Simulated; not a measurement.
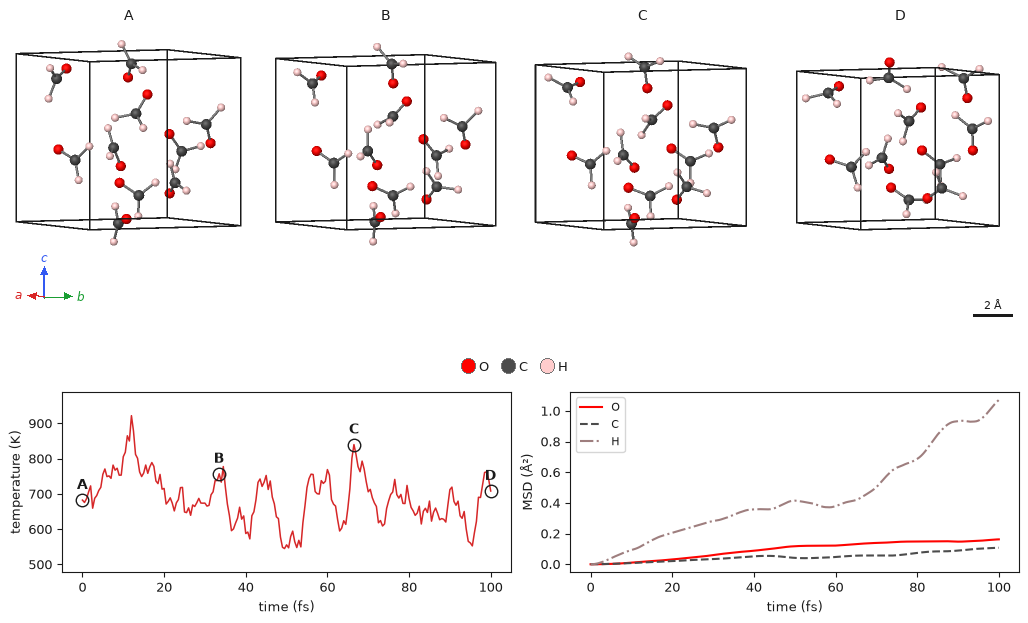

First-principles dynamics of a periodic cell with 10 H2CO at 0.743 g/cm³, 100 fs long. It starts from the last geometry of an earlier run, with fresh velocities. Frames (A at 0 fs, B at 34 fs, C at 66 fs, D at 100 fs) and the history of the run. Style: ball-and-stick. Shown: the simulation cell, from a free direction. Atoms that leave the cell re-enter on the other side.

Computed with an electronic-structure code, DFT PBE-D3(BJ), scalar-relativistic, plane waves, PAW. Set-up: plane-wave cutoff 200 eV; k-point mesh 1 × 1 × 1; Fermi-Dirac smearing 0.05 eV; Langevin thermostat and barostat (NPT); set temperature 700 K; time step 0.5 fs; friction 0.05 per fs; target pressure 5 GPa.

> What happens in this trajectory?

The mean temperature in the second half is 671 K (standard deviation 64 K). The pressure hasn't settled at its target of 5.0 GPa. The potential energy in the second half lies on average 17.0 meV per atom below the first frame. The mean pressure there is 1.3 GPa. The volume ends −28.4 % from the start. In the second half of the run the atoms are, in the root-mean-square, this far from where they began (common drift taken out): H 0.80 Å, O 0.37 Å, C 0.26 Å. The heavy atoms stay within a fraction of a molecule's size of their starting places, while the hydrogen atoms travel further, as molecules turn; so short a run doesn't tell a liquid from a solid. The plane-wave cutoff is below what these potentials need, so energies and forces are off.

Limits of the set-up: the cutoff lies below the recommended one.

Timing: a run of the PBE-D3(BJ) dynamics calculation behind this (40 atoms in its input) needed 6.4 min (wall time) on one thread of Arm Neoverse V2. The command was `dft run input.yaml --threads 1 --pin off --max-ram 3072MiB --backend cpu --events-out ev --progress --plain --runs-dir out`. The host was shared, so the time is rough. The program was a development build.
